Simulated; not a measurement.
Ru (slab)

Input

```
crystal:
  lattice:
    - [2.706, 0.0, 0.0]
    - [1.353, 2.3434647426, 0.0]
    - [0.0, 0.0, 30.246]
  atoms:
    - { symbol: Ru, position: [0.0, 0.0, 0.287641341] }
    - { symbol: Ru, position: [0.3333333333, 0.3333333333, 0.3584275607] }
    - { symbol: Ru, position: [0.0, 0.0, 0.4292137803] }
    - { symbol: Ru, position: [0.3333333333, 0.3333333333, 0.5] }
    - { symbol: Ru, position: [0.0, 0.0, 0.5707862197] }
    - { symbol: Ru, position: [0.3333333333, 0.3333333333, 0.6415724393] }
    - { symbol: Ru, position: [0.0, 0.0, 0.712358659] }
scf:
  occupations: { method: gaussian, width: 0.1 }
output:
  forces: true
  stress: false
  efg: {}
  write_density: true
  write_potential: true
  elf: true
  volumetric_format: npy
hamiltonian:
  xc: pbe
efield:
  axis: 3
  dipole_correction: true
kpoints:
  mp_grid: { grid: [15, 15, 1] }
relax:
  f_tol: 0.01
```

Launched as:

```sh
dft run input.yaml --threads 8 --pin off --max-ram 20480MiB --backend cpu --events-out ev --progress --plain --runs-dir out
```

The fields are those of the relaxed geometry.

Computed without spin polarisation.

The calculation used DFT PBE, scalar-relativistic, plane waves, PAW.

What can the converged valence pseudo-density and electron localisation function tell about the bonding?

Answer. Ru–Ru (2.71 Å): ρ is about 0.39 e/Å³ halfway; the ELF is about 0.30 at the midpoint.

Does the calculation give a band gap?

Answer. It is metallic.

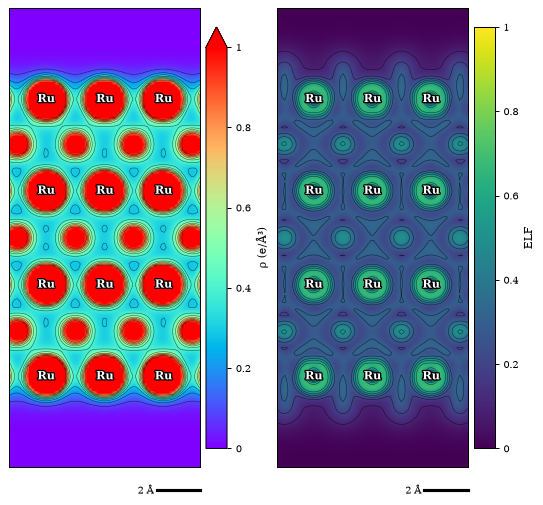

Computed valence pseudo-density and electron localisation function on the (110) plane of the calculation cell, a cut from vacuum to vacuum, in this order. Atoms just off the plane (Ru, 0.8 Å away) can leave unmarked features too.

The density is the valence pseudo-density of a PAW calculation; it isn't the true density close to the nuclei.

The PBE relaxation behind this (7 atoms in its input) took 20 s of wall time on 8 threads of Arm Neoverse V2, with a peak memory of 1 GiB. The host was shared, and the program was a development build.
